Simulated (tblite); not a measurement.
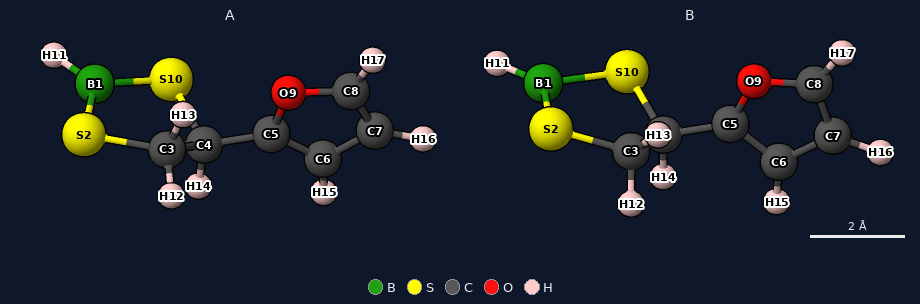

Two geometries of C₆H₇BOS₂, drawn at one scale. One is the start of a relaxation, the other its converged end. A ball-and-stick model, seen at a tilt.

These are results of GFN2-xTB geometry optimisation, gas phase (tblite 0.8.0), not measurements. 

Q: Which of the two is the end point?

A: Structure A is the relaxed one. The energy falls by 1.192 eV in 85 geometry steps. The largest move after the best rigid fit is that of H13, 0.55 Å. Largest moves by element: H 0.55 Å, O 0.31 Å, B 0.25 Å, S 0.25 Å, C 0.23 Å. Among the contacts that change: C4–S10 1.768 → 1.876 Å, B1–S10 1.876 → 1.770 Å, B1–S2 1.873 → 1.773 Å, C5–O9 1.285 → 1.351 Å. Among the angles between lasting bonds that change: S2–B1–S10 101.3° → 116.3°, C4–C5–O9 129.4° → 119.0°, S2–C3–H13 116.6° → 106.8°. Groups turn about S2–C3 by about 25°.

Cost: the GFN2-xTB geometry optimisation behind this (17 atoms in its input) took 0.73 s (wall time) on one thread of Arm Neoverse V1, with a peak memory of 0.18 GiB. The host was shared, so the time is rough.
